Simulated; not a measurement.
Ga₃Bi₂N: single-point calculation

- system: Ga₃Bi₂N (Imm2, 6 atoms in the cell)
- method: DFT, r2SCAN, plane waves, PAW, no spin polarisation

The structure was built on a prototype by a generator; it need not be a known phase. The geometry comes from this level: r2SCAN. It belongs to a series of runs on one base structure; here: volume -6%. Figures and captions count atoms from 1; the log counts them from 0 in places.

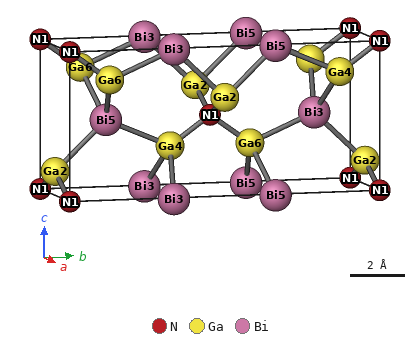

Figure 1. The input geometry (ball-and-stick view of the cell 2 times as large as that of the calculation, set on its symmetry axes, seen slightly off an axis; atoms are numbered from 1 in the order of the input). An atom can appear more than once, as a periodic image. Near neighbours in the periodic cell (some may lie outside the picture): N has 4 Ga at 1.90 to 2.15 Å; Ga has 2 Bi at 2.71 Å and 2 N at 2.15 Å; Bi has 4 Ga at 2.66 to 2.71 Å; Ga has 3 Bi at 2.66 to 2.70 Å and 1 N at 1.90 Å.

**Input**
```yaml
crystal:
  lattice:
    - [-1.9608692927, 6.0025383974, 2.8029024096]
    - [1.9608692927, -6.0025383974, 2.8029024096]
    - [1.9608692927, 6.0025383974, -2.8029024096]
  atoms:
    - { symbol: "N", position: [-0.0001211066, -0.0001211066, 0.0] }
    - { symbol: Ga, position: [0.1591911608, 0.6591911608, 0.5] }
    - { symbol: Bi, position: [0.3279628624, -0.0080683301, 0.3360311926] }
    - { symbol: Ga, position: [0.6746610161, 0.803533303, 0.8711277131] }
    - { symbol: Bi, position: [0.6559004773, -0.0080683301, 0.6639688074] }
    - { symbol: Ga, position: [0.9324055899, 0.803533303, 0.1288722869] }
kpoints:
  mp_grid: { grid: [6, 6, 6] }
hamiltonian:
  xc: r2scan
scf:
  occupations: { method: fermi_dirac, width: 0.02 }
  n_extra_bands: 5
output:
  forces: true
  stress: true
  eigenvalues: true
```

Hardware: 2 threads of Arm Neoverse V1, 24 GiB of memory available, shared host.

Launched with:
```bash
dft run input.yaml --threads 2 --pin off --max-ram 3686MiB --backend cpu --events-out ev --progress --plain --runs-dir out
```

**Output**
```
basis.fft_grid_basis auto: the FFT boxes are laid along the combinations [[1, 1, 0], [0, 1, 1], [0, 0, 1]] of the cell's own vectors, 5.606, 3.922 and 6.909 Å long. The dense box has 45×30×54 points. Along the cell's own vectors, as sized, it would have 54×54×54, 2.16 times as many. Of the 4 symmetry operations that the crystal satisfies within crystal.symmetry.tolerance (time reversal apart; of a slab, those that keep its plane) the dense box along the cell's own vectors carries 4, and the one as laid loses 3 of those. basis.fft_grid_basis: typed keeps the cell's own vectors: state it where this run's energies or levels are differenced outside the engine with another run's, or held beside a run that keeps those vectors.
scf.n_extra_bands = 5 over 37 filled bands (N_el = 74.0): the run solves 42 bands
Engine: dft, aarch64-unknown-linux-gnu
Pseudopotentials: kind: paw
Pseudopotential: N, paw, valence charge 5, recommended cutoff 500 eV (meta_gga), N.paw
Pseudopotential: Ga, paw, valence charge 13, recommended cutoff 500 eV (meta_gga), Ga.paw
Pseudopotential: Bi, paw, valence charge 15, recommended cutoff 500 eV (meta_gga), Bi.paw
Functional definition: r2SCAN
  parameter k0 = 0.174
  parameter k1 = 0.065
  parameter a1 = 4.9479
  exchange = r2scan_x(k0 = k0, k1 = k1, a1 = a1)
  correlation = r2scan_c
Crystal: 6 atoms, lattice volume = 131.963 Å³
Basis set: ecut = 500 eV, 3357 PW (Γ), FFT grids on a1+a2, a2+a3, a3, exchange–correlation on 180×120×216 points (64 copies of the dense FFT grid, shifted against one another)
Bands: 42, of which v1, the nominal top of the filled ones, is band 37 counted from 1 (36 counted from 0)
Symmetry: 4 space group operations
Space group: Imm2 (ITA 44), of the structure as read, at distance tolerance 5.1e-5 Å
k-points: 46 of 216 (time reversal used)
Non-local potential: N, projectors of the file, l = 0: 2, l = 1: 2, l = 2: 1
Non-local potential: Ga, projectors of the file, l = 0: 2, l = 1: 2, l = 2: 3, l = 3: 1
Non-local potential: Bi, projectors of the file, l = 0: 2, l = 1: 2, l = 2: 2, l = 3: 2
PAW form: soft (Blöchl's): semilocal exchange-correlation on the pseudo side does not see the compensation charge
PAW frozen core: N, regenerated for the run's functional (the file was generated under x = pbe(κ = 0.804, μ = 0.2195149727645171), c = pbe(β = 0.06672455060314922))
PAW frozen core: Ga, regenerated for the run's functional (the file was generated under x = pbe(κ = 0.804, μ = 0.2195149727645171), c = pbe(β = 0.06672455060314922))
PAW frozen core: Bi, regenerated for the run's functional (the file was generated under x = pbe(κ = 0.804, μ = 0.2195149727645171), c = pbe(β = 0.06672455060314922))
PAW one-centre angular grid: N, 302 points (default); XC on 160 Gauss nodes
PAW one-centre angular grid: Ga, 590 points (default); XC on 160 Gauss nodes
PAW one-centre angular grid: Bi, 590 points (default); XC on 160 Gauss nodes
Initial density: superposition of atomic densities (neutral atoms: chi_scale 0, normalization atom), corrected by the library's trained network
Initial wavefunctions: pseudopotential atomic-orbital guess
Functional: x = r2scan, c = r2scan; τ floored in thin density (d = 2e-4 eV/Å³)
SCF iter   1: F=—  HF=-36577.118791 eV  |F-HF|=—  |Δ(HF+E_count)|=         —  Δρ=8.20e-3  dr2=3.95e-2  dr2_τ=6.63e-2  ethr=1.77e-3  ⟨swp⟩=7.1  Hψ=7309  notcnv=0
preconditioner: auto → LDOS  [metal: Δε(μ)=0.029 eV  Ē_g=17.483 eV  σ=0.020 eV  W_gap=0.35  n_scr=38 (ndim 8)  ℏωp=27.8 eV  f_vac=0.012  D(μ)=0.96/eV (n_scr^D=2)  β→1.0]
SCF iter   2: F=—  HF=-36577.213581 eV  |F-HF|=—  |Δ(HF+E_count)|=   9.48e-2  Δρ=6.43e-3  dr2=3.97e-2  dr2_τ=5.07e-4  ethr=5.33e-5  ⟨swp⟩=3.1  Hψ=4402  notcnv=0  defer=31
preconditioner: auto → Resta (q_TF=auto, 2.478 Å⁻¹)  ε∞=3.6  [insulator: Δε(μ)=0.049 eV  Ē_g=17.213 eV  σ=0.020 eV  W_gap=0.54  n_scr=38 (ndim 8)  ℏωp=27.8 eV  f_vac=0.013  D(μ)=0.78/eV (n_scr^D=0)  ε∞_Penn≈3.6  β→0.5]
SCF iter   3: F=—  HF=-36577.171669 eV  |F-HF|=—  |Δ(HF+E_count)|=   4.19e-2  Δρ=1.97e-3  dr2=2.70e-3  dr2_τ=4.81e-5  ethr=5.33e-5  ⟨swp⟩=3.0  Hψ=3485  notcnv=0  defer=31
SCF iter   4: F=—  HF=-36577.172535 eV  |F-HF|=—  |Δ(HF+E_count)|=   8.67e-4  Δρ=6.89e-4  dr2=8.63e-4  dr2_τ=5.93e-5  ethr=3.65e-6  ⟨swp⟩=2.0  Hψ=3342  notcnv=0  defer=31
SCF iter   5: F=—  HF=-36577.172397 eV  |F-HF|=—  |Δ(HF+E_count)|=   1.39e-4  Δρ=1.29e-4  dr2=1.35e-5  dr2_τ=8.57e-6  ethr=1.17e-6  ⟨swp⟩=2.0  Hψ=3131  notcnv=0  defer=31
SCF iter   6: F=—  HF=-36577.172369 eV  |F-HF|=—  |Δ(HF+E_count)|=   2.74e-5  Δρ=5.83e-5  dr2=3.39e-6  dr2_τ=1.33e-7  ethr=1.82e-8  ⟨swp⟩=2.0  Hψ=3151  notcnv=0  defer=31
SCF iter   7: F=—  HF=-36577.172373 eV  |F-HF|=—  |Δ(HF+E_count)|=   3.33e-6  Δρ=1.54e-5  dr2=2.62e-7  dr2_τ=8.42e-9  ethr=4.58e-9  ⟨swp⟩=2.0  Hψ=2412  notcnv=0  defer=31
SCF iter   8: F=-36577.172373 eV  HF=-36577.172373 eV  |F-HF|=2.41e-9  |Δ(HF+E_count)|=   2.30e-7  Δρ=2.77e-6  dr2=8.31e-9  dr2_τ=3.96e-10  ethr=1.35e-10  ⟨swp⟩=9.1  Hψ=8906  notcnv=0
SCF 1 converged in 8 iterations: F = -36577.172373 eV  dr2 = 8.31e-9
  greatest PAW one-centre occupation: 0.994 electrons in one spin orbital (limit 2), on the Ga atom at site 1 (counted from 0), in its partial waves of l = 2
SCF converged after 8 iterations
Free energy (F): -36577.172373 eV
Harris-Foulkes:  -36577.172373 eV  (|F-HF|=2.41e-9)
Internal energy: -36577.171259 eV  (E = F + TS)
E sigma→0 (E₀):  -36577.171816 eV
Entropy (-TS):   -0.001113 eV (-0.186 meV/atom)
Fermi energy:    10.080591 eV
--- Per-component energies (eV) ---
  E_band       = -362.157225
  E_kinetic    = 1082.128504
  E_local      = -9280.546394  (includes V_loc(G=0)·N_el)
  E_nonlocal   = 2446.483529
  E_hartree    = 3907.442428
  E_xc         = -527.052834
  E_vxc        = -574.286181  (∫ρ·V_xc dr)
  E_paw        = -27518.933788  (= ΣΔE_a)
  E_vpaw       = -1886.661972  (= ΣTr[D̂ρ^β])
  E_aug_tail   = -0.000659  (compensation charges beyond the density's cutoff)
  E_vtau       = 35.838875  (kinetic-family band-sum trace: ∫τ·v_τ [+ j·A + Jᵃ·Aᵃ] dr)
  E_ewald      = -6686.454366
  E_core_change = -0.237680  (= ΣΔE_core)
  E_smearing   = -0.001113  (= −TS)
  E_closure    = -0.000000  (closes the sum)
  Σ components = -36577.172373   (vs F -36577.172373, Δ=0.00e0)
--- Forces (eV/Å), atoms counted from 1 ---
  atom   1  N      0.00000000     0.00000000     0.46260204
  atom   2  Ga     0.00000000     0.00000000    -0.14998967
  atom   3  Bi     0.00000000    -0.02813600    -0.14306206
  atom   4  Ga     0.00000000    -0.20921693    -0.01323522
  atom   5  Bi     0.00000000     0.02813600    -0.14306206
  atom   6  Ga     0.00000000     0.20921693    -0.01323522
  max |Σ_I F_I| component: 1.78e-5 eV/Å
--- Stress (GPa, compression-positive) ---
        3.993727       0.000000       0.000000
        0.000000       5.149901       0.000000
        0.000000       0.000000       4.802443
  P = ⅓ Tr σ = 4.6487 GPa (46.487 kbar)
--- Band table (eV; the first three rows and the last of 46) ---
  k-point 0: bands = ["-13.5530", "-13.5475", "-13.5418", "-13.5363", "-13.5247", "-13.5124", "-13.4954", "-13.4918", "-13.4716", "-13.4655", "-7.7157", "-6.0584", "-6.0312", "-6.0054", "-5.9693", "-5.9265", "-5.9260", "-5.8928", "-5.8927", "-5.8697", "-5.8398", "-5.8068", "-5.7876", "-5.7819", "-5.7795", "-5.0084", "-2.8968", "-1.2503", "2.4512", "3.0254", "5.0881", "5.1102", "5.3946", "8.1850", "8.7942", "8.8045", "9.0315", "10.7918", "12.0257", "13.0719", "14.3810", "14.4756"]
  k-point 1: bands = ["-13.5585", "-13.5439", "-13.5386", "-13.5271", "-13.5214", "-13.5107", "-13.4950", "-13.4891", "-13.4734", "-13.4676", "-7.6820", "-6.0631", "-6.0278", "-6.0027", "-5.9613", "-5.9560", "-5.9056", "-5.8843", "-5.8789", "-5.8763", "-5.8437", "-5.8109", "-5.8036", "-5.7830", "-5.7767", "-4.9245", "-2.7341", "-1.1402", "2.5042", "2.9453", "4.6509", "5.3601", "5.5655", "7.5380", "7.9236", "8.4474", "8.8381", "10.0610", "12.5957", "13.6580", "14.2443", "14.6518"]
  k-point 2: bands = ["-13.5663", "-13.5572", "-13.5272", "-13.5185", "-13.5094", "-13.5028", "-13.4913", "-13.4866", "-13.4708", "-13.4664", "-7.6171", "-6.0754", "-6.0149", "-5.9956", "-5.9746", "-5.9415", "-5.8992", "-5.8962", "-5.8714", "-5.8590", "-5.8484", "-5.8304", "-5.8161", "-5.7912", "-5.7666", "-4.7458", "-2.2678", "-1.0318", "2.4750", "2.7149", "4.2459", "5.6045", "5.8922", "6.2185", "7.1475", "7.6001", "8.4050", "11.2835", "11.8243", "12.2064", "13.2502", "13.7337"]
  k-point 45: bands = ["-13.5599", "-13.5521", "-13.5446", "-13.5300", "-13.5260", "-13.5057", "-13.5032", "-13.4811", "-13.4781", "-13.4586", "-7.7018", "-6.0609", "-6.0329", "-6.0054", "-5.9730", "-5.9504", "-5.9264", "-5.8965", "-5.8573", "-5.8552", "-5.8540", "-5.8247", "-5.7945", "-5.7695", "-5.7598", "-4.8960", "-3.0361", "-1.6980", "2.5805", "3.9342", "4.7556", "5.3050", "6.8495", "7.1387", "7.7077", "9.2437", "9.9591", "10.9335", "11.0448", "12.4768", "12.7385", "13.1016"]
```

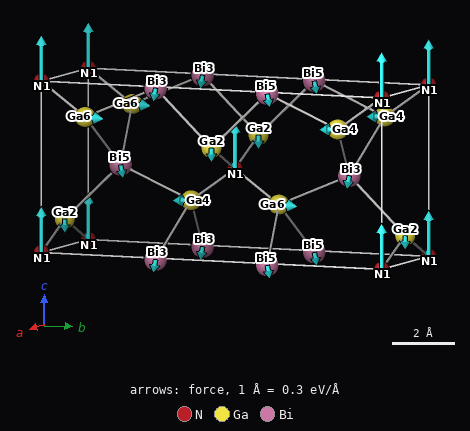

Figure 2. Forces on the atoms as teal arrows (ball-and-stick view of the cell 2 times as large as that of the calculation, set on its symmetry axes, seen slightly off an axis; atoms are numbered from 1 in the order of the input). The largest act on N1 (0.46 eV/Å); Ga4, Ga6 (0.21 eV/Å); Ga2 (0.15 eV/Å); Bi3, Bi5 (0.15 eV/Å). The geometry is not a stationary point of this energy.

**Key numbers**

- outcome: converged
- space group (tolerance 0.01 Å): Imm2 (44)
- electrons treated: 74
- free energy: −36577.1724 eV
- Fermi energy: 10.081 eV
- band gap: none (metallic)
- pressure: 4.65 GPa
- largest force (length of the vector): 0.463 eV/Å
- wall time: 27 s (CPU time 54 s)
- peak memory: 0.75 GiB

Spin–orbit coupling is left out, which matters for Bi.
